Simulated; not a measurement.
**Geometry relaxation, with input and output: C2F5**

C2F5, multiplicity 2, computed with PBE0/def2-SVP, UKS.

Figures and captions count atoms from 1; the log counts them from 0 in places.

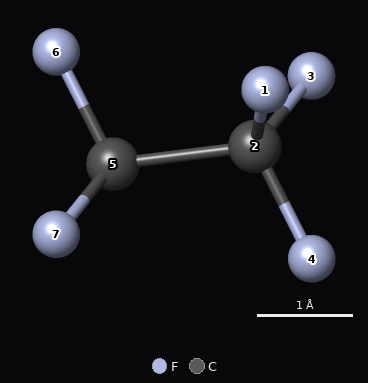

Figure 1. The input geometry (ball-and-stick view, seen at a tilt; atoms are numbered from 1 in the order of the input).

### Summary

| quantity | value |
| --- | --- |
| outcome | converged |
| total energy | −574.367574 hartree |
| basis functions | 98 |
| largest force | 0.006 eV/Å |
| ⟨S²⟩ | 0.752 |
| SCF solution under orbital rotations | stable |
| dipole moment | 0.44 D |
| hardware | 1 thread of Arm Neoverse V2, 24 GiB of memory available, shared host |
| wall time | 39 s |
| peak memory | 0.29 GiB |

### The input
```yaml
crystal:
  periodic: [false, false, false]
  atoms:
    - symbol: F
      position_ang: [1.065570, -0.767260, 1.152000]
    - symbol: C
      position_ang: [0.662650, -0.397300, -0.054910]
    - symbol: F
      position_ang: [1.596070, 0.361280, -0.610920]
    - symbol: F
      position_ang: [0.478560, -1.476610, -0.801220]
    - symbol: C
      position_ang: [-0.662670, 0.397270, 0.054890]
    - symbol: F
      position_ang: [-0.477000, 1.479670, 0.796360]
    - symbol: F
      position_ang: [-1.594500, -0.359250, 0.616310]
basis:
  gaussian: {orbitals: def2-SVP}
total_charge: 0
magnetization: {spin_polarized: true, initial_magnetization: 1}
hamiltonian: {xc: {name: PBE0}}
relax: {}
```

Launch command:
```bash
dft run run.yaml --threads 1 --pin off --max-ram 3480MiB --events-out events.jsonl --progress --plain --runs-dir runs
```

### What the program printed
```
The last accepted step is kept in runs//last_step.txt (removed where the run ends without a failure and the disk answers)
Functional definition: PBE0
  name "PBE0"
  parameter a = 0.25
  parameter kappa = 0.804
  parameter beta = 0.06672455060314922
  exchange = (1 - a)*pbe_x(kappa = kappa, mu = beta*pi^2/3) + a*exact_x
  correlation = pbe_c(beta = beta)
1036 factors; integrals over basis functions are off by at most 2.1e-4 eV
mean field evaluation 1: about -15626.8097 eV, gradient 2.9e1 eV
mean field evaluation 2: about -15624.8154 eV, gradient 3.9e1 eV
mean field evaluation 4: about -15629.1750 eV, gradient 1.1e0 eV
mean field evaluation 8: about -15629.2428 eV, gradient 3.6e-2 eV
mean field evaluation 16: about -15629.2428 eV, gradient 3.4e-5 eV
mean field -15629.24276237 eV, -574.3640776360 hartree, gradient 3.4e-5 eV, S^2 0.752187; 0 other end points of the search recorded, 0 dependent functions left out
the calculation of the forces begins
reference -15629.24277234 eV, -574.3640780022 hartree; 29, 28 occupied and 69, 70 virtual orbitals, 1036 factors
relax step   1: F+E_penalty+E_count = -15629.24276237 eV  Δ(F+E_penalty+E_count) = +0.000e0 eV  max|allowed force component| = 1.639e0 eV/Å  Δτ_max = 0.0000 Å  (28 SCF iters, accepted)
these checks for a lower state are left out or cut short: starts, cluster_reference, orbital_swaps, neighbouring_geometries, increment
1036 factors; integrals over basis functions are off by at most 2.1e-4 eV
mean field -15629.31657218 eV, -574.3667900963 hartree, gradient 8.0e-6 eV, S^2 0.752397; 0 other end points of the search recorded, 0 dependent functions left out
the calculation of the forces begins
reference -15629.31658200 eV, -574.3667904573 hartree; 29, 28 occupied and 69, 70 virtual orbitals, 1036 factors
relax step   2: F+E_penalty+E_count = -15629.31657218 eV  Δ(F+E_penalty+E_count) = -7.381e-2 eV  max|allowed force component| = 5.457e-1 eV/Å  Δτ_max = 0.0576 Å  (31 SCF iters, accepted)
these checks for a lower state are left out or cut short: starts, cluster_reference, orbital_swaps, neighbouring_geometries, increment
1036 factors; integrals over basis functions are off by at most 2.1e-4 eV
mean field -15629.33476238 eV, -574.3674585740 hartree, gradient 1.4e-5 eV, S^2 0.752466; 0 other end points of the search recorded, 0 dependent functions left out
the calculation of the forces begins
reference -15629.33477218 eV, -574.3674589339 hartree; 29, 28 occupied and 69, 70 virtual orbitals, 1036 factors
relax step   3: F+E_penalty+E_count = -15629.33476238 eV  Δ(F+E_penalty+E_count) = -1.819e-2 eV  max|allowed force component| = 1.759e-1 eV/Å  Δτ_max = 0.0255 Å  (32 SCF iters, accepted)
these checks for a lower state are left out or cut short: starts, cluster_reference, orbital_swaps, neighbouring_geometries, increment
1036 factors; integrals over basis functions are off by at most 2.1e-4 eV
mean field evaluation 32: about -15629.2620 eV, gradient 1.4e0 eV
mean field -15629.33754186 eV, -574.3675607177 hartree, gradient 1.2e-5 eV, S^2 0.752477; 0 other end points of the search recorded, 0 dependent functions left out
the calculation of the forces begins
reference -15629.33755164 eV, -574.3675610773 hartree; 29, 28 occupied and 69, 70 virtual orbitals, 1036 factors
relax step   4: F+E_penalty+E_count = -15629.33754186 eV  Δ(F+E_penalty+E_count) = -2.779e-3 eV  max|allowed force component| = 1.055e-1 eV/Å  Δτ_max = 0.0266 Å  (33 SCF iters, accepted)
these checks for a lower state are left out or cut short: starts, cluster_reference, orbital_swaps, neighbouring_geometries, increment
1036 factors; integrals over basis functions are off by at most 2.1e-4 eV
mean field -15629.33788332 eV, -574.3675732663 hartree, gradient 2.4e-5 eV, S^2 0.752478; 0 other end points of the search recorded, 0 dependent functions left out
the calculation of the forces begins
reference -15629.33789311 eV, -574.3675736259 hartree; 29, 28 occupied and 69, 70 virtual orbitals, 1036 factors
relax step   5: F+E_penalty+E_count = -15629.33788332 eV  Δ(F+E_penalty+E_count) = -3.415e-4 eV  max|allowed force component| = 1.115e-2 eV/Å  Δτ_max = 0.0054 Å  (25 SCF iters, accepted)
these checks for a lower state are left out or cut short: starts, cluster_reference, orbital_swaps, neighbouring_geometries, increment
1036 factors; integrals over basis functions are off by at most 2.1e-4 eV
mean field -15629.33788634 eV, -574.3675733772 hartree, gradient 8.5e-5 eV, S^2 0.752474; 0 other end points of the search recorded, 0 dependent functions left out
the calculation of the forces begins
reference -15629.33789613 eV, -574.3675737369 hartree; 29, 28 occupied and 69, 70 virtual orbitals, 1036 factors
relax step   6: F+E_penalty+E_count = -15629.33788634 eV  Δ(F+E_penalty+E_count) = -3.018e-6 eV  max|allowed force component| = 4.416e-3 eV/Å  Δτ_max = 0.0015 Å  (22 SCF iters, accepted)
1036 factors; integrals over basis functions are off by at most 2.1e-4 eV
mean field evaluation 64: about -15629.3379 eV, gradient 1.1e-4 eV
```

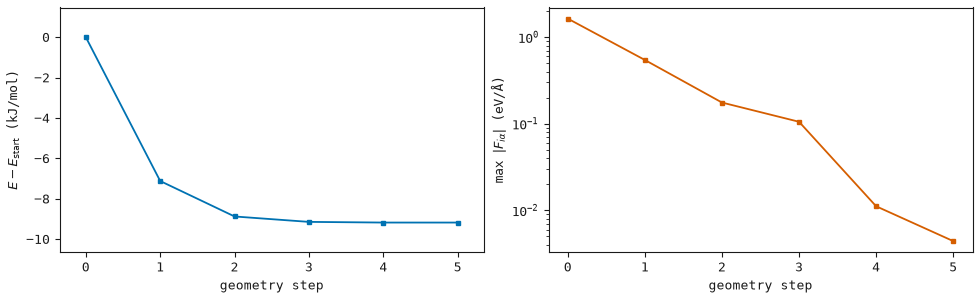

Figure 2. Progress of the relaxation, step by step (the first geometry is step 0 here and step 1 in the log).

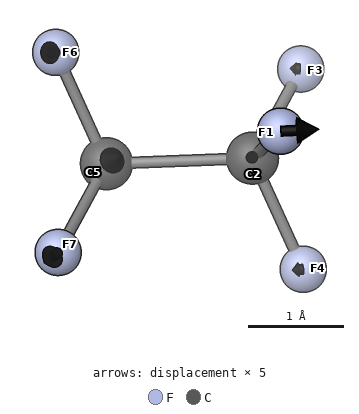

Figure 3. The starting structure with the displacements as black arrows, magnified 5 times (ball-and-stick view, seen at a tilt). The two geometries are laid on each other by the best rigid fit. The atom that moves furthest after the best rigid fit is F1 (0.083 Å). Largest moves by element: F 0.083 Å, C 0.079 Å. Among the contacts that change: C2–C5 1.549 → 1.511 Å, C5–F6 1.325 → 1.311 Å, F1–C2 1.325 → 1.335 Å. Among the angles that change: C2–C5–F6 109.8° → 114.4°, F6–C5–F7 109.1° → 112.5°. After 5 geometry steps the energy has fallen by 9.18 kJ/mol. Largest force component: 1.6 eV/Å at the start, 0.0044 eV/Å at the end. (Atoms are counted from 1 in the order of the input.)

```
mean field -15629.33788634 eV, -574.3675733772 hartree, gradient 8.5e-5 eV, S^2 0.752474; 1 other end points of the search recorded, 0 dependent functions left out
the calculation of the forces begins
reference -15629.33789613 eV, -574.3675737369 hartree; 29, 28 occupied and 69, 70 virtual orbitals, 1036 factors
Total energy: -15629.33789613 eV, -574.3675737369 hartree
Atom 0 at     1.137718    -0.807857     1.142665 Å, force    -0.002329     0.002051    -0.001710 eV/Å
Atom 1 at     0.662680    -0.398862    -0.036286 Å, force     0.001933    -0.000817    -0.000267 eV/Å
Atom 2 at     1.576884     0.373681    -0.605012 Å, force     0.001095     0.000123    -0.000690 eV/Å
Atom 3 at     0.456346    -1.467574    -0.792155 Å, force     0.000187    -0.000574    -0.001080 eV/Å
Atom 4 at    -0.628250     0.370768     0.121095 Å, force     0.003622    -0.002867     0.004416 eV/Å
Atom 5 at    -0.503996     1.511502     0.755052 Å, force    -0.001019     0.001883    -0.000406 eV/Å
Atom 6 at    -1.632703    -0.343858     0.567151 Å, force    -0.003488     0.000200    -0.000261 eV/Å
Dipole moment:    -0.072766     0.047327    -0.029571 e Å
```

### Trajectory as extended XYZ (Å, eV, eV/Å), 6 frames, from step=1 to step=6
```
7
Properties=species:S:1:pos:R:3:forces:R:3 step=1 energy=-15629.24276
F     1.0656   -0.7673    1.1520    0.0783  -0.0516   0.0385
C     0.6626   -0.3973   -0.0549   -0.6544   0.4617  -0.6214
F     1.5961    0.3613   -0.6109    0.0225  -0.0430   0.0887
F     0.4786   -1.4766   -0.8012    0.0406  -0.0173   0.0915
C    -0.6627    0.3973    0.0549    0.6636  -0.5618   1.6390
F    -0.4770    1.4797    0.7964   -0.1522  -0.0199  -0.6296
F    -1.5945   -0.3593    0.6163    0.0015   0.2319  -0.6066
7
Properties=species:S:1:pos:R:3:forces:R:3 step=2 energy=-15629.31657
F     1.0967   -0.7852    1.1431    0.2417  -0.1664   0.1832
C     0.6694   -0.4016   -0.0530   -0.5457   0.3417  -0.0772
F     1.5962    0.3616   -0.6128   -0.0686  -0.0031   0.0419
F     0.4782   -1.4767   -0.8029   -0.0337   0.0548   0.0492
C    -0.6402    0.3789    0.1047    0.0191  -0.0554   0.4506
F    -0.5020    1.5081    0.7778    0.0320  -0.3515  -0.3492
F    -1.6296   -0.3474    0.5956    0.3553   0.1798  -0.2984
7
Properties=species:S:1:pos:R:3:forces:R:3 step=3 energy=-15629.33476
F     1.1185   -0.7984    1.1440    0.1323  -0.0886   0.0787
C     0.6640   -0.3993   -0.0427   -0.1312   0.0824  -0.0124
F     1.5828    0.3682   -0.6086    0.0094   0.0433   0.0220
F     0.4656   -1.4686   -0.7982   -0.0365  -0.0315   0.0151
C    -0.6289    0.3708    0.1177   -0.1728   0.0909   0.1383
F    -0.5024    1.5111    0.7616    0.0229  -0.1740  -0.1325
F    -1.6310   -0.3461    0.5787    0.1759   0.0774  -0.1092
7
Properties=species:S:1:pos:R:3:forces:R:3 step=4 energy=-15629.33754
F     1.1416   -0.8116    1.1445   -0.0448   0.0382  -0.1055
C     0.6641   -0.3999   -0.0351   -0.0347   0.0179   0.0421
F     1.5763    0.3738   -0.6052    0.0110  -0.0020   0.0262
F     0.4566   -1.4662   -0.7939    0.0049  -0.0151   0.0244
C    -0.6289    0.3707    0.1217    0.0391  -0.0261   0.0302
F    -0.5063    1.5136    0.7528    0.0027  -0.0222  -0.0099
F    -1.6348   -0.3426    0.5678    0.0217   0.0091  -0.0076
7
Properties=species:S:1:pos:R:3:forces:R:3 step=5 energy=-15629.33788
F     1.1375   -0.8086    1.1426   -0.0012   0.0013  -0.0034
C     0.6627   -0.3990   -0.0364    0.0058  -0.0041   0.0096
F     1.5770    0.3738   -0.6044    0.0029   0.0051  -0.0015
F     0.4568   -1.4672   -0.7929   -0.0031  -0.0052  -0.0023
C    -0.6281    0.3703    0.1215   -0.0112   0.0068   0.0005
F    -0.5044    1.5121    0.7538    0.0027  -0.0033  -0.0013
F    -1.6328   -0.3436    0.5683    0.0041  -0.0007  -0.0016
7
Properties=species:S:1:pos:R:3:forces:R:3 step=6 energy=-15629.33789
F     1.1377   -0.8079    1.1427   -0.0023   0.0021  -0.0017
C     0.6627   -0.3989   -0.0363    0.0019  -0.0008  -0.0003
F     1.5769    0.3737   -0.6050    0.0011   0.0001  -0.0007
F     0.4563   -1.4676   -0.7922    0.0002  -0.0006  -0.0011
C    -0.6282    0.3708    0.1211    0.0036  -0.0029   0.0044
F    -0.5040    1.5115    0.7551   -0.0010   0.0019  -0.0004
F    -1.6327   -0.3439    0.5672   -0.0035   0.0002  -0.0003
```
